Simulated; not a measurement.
```sh
dft run in.yaml --threads 4 --pin off --events-out ev --progress --plain --max-ram 9574MiB
```

```yaml
crystal:
  periodic: [false, false, false]
  atoms:
    - {symbol: C, position_ang: [-0.325714, 0.479736, -2.222509]}
    - {symbol: O, position_ang: [0.239943, -0.480945, -2.081490]}
    - {symbol: S, position_ang: [0.833445, -1.329271, 2.448502]}
    - {symbol: C, position_ang: [0.047089, 0.000633, 2.360554]}
    - {symbol: S, position_ang: [-0.739563, 1.330623, 2.258741]}
basis:
  gaussian: {orbitals: "def2-TZVPPD.json"}
hamiltonian: {xc: pbe0, dispersion: d4}
output: {orbitals: {seedname: orbitals}}
```

Geometry: a pair of rigid molecules at a changed separation.

Describe the molecule in this file.

Formula C2OS2. SMILES: `S=C=S.[C-]#[O+]`. Judged by distances it falls into 2 fragments: CO, CS2. All atoms lie on one plane. Coordination: 1 C linear.

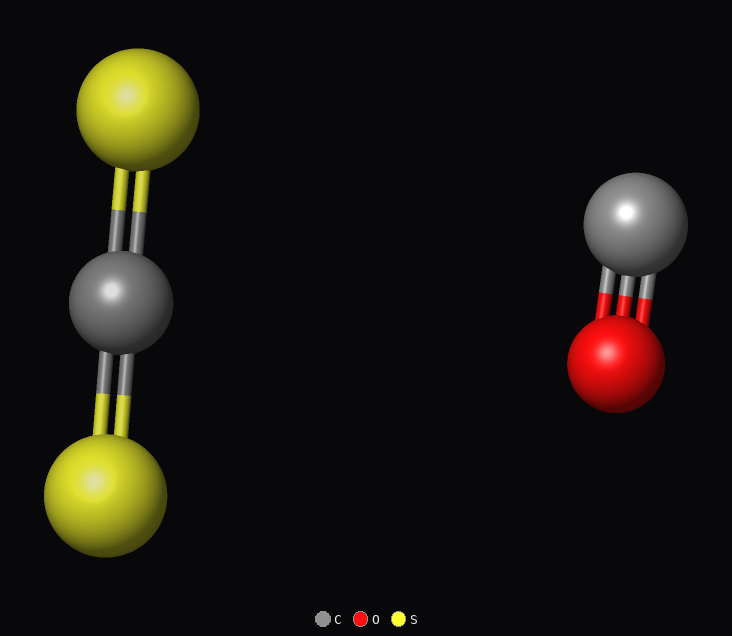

Timing: the PBE0-D4/def2-TZVPPD run behind this (5 atoms in its input) took 1.6 s of wall time on 4 threads of Intel Xeon Platinum 8488C. The host was shared, and the program was a development build.
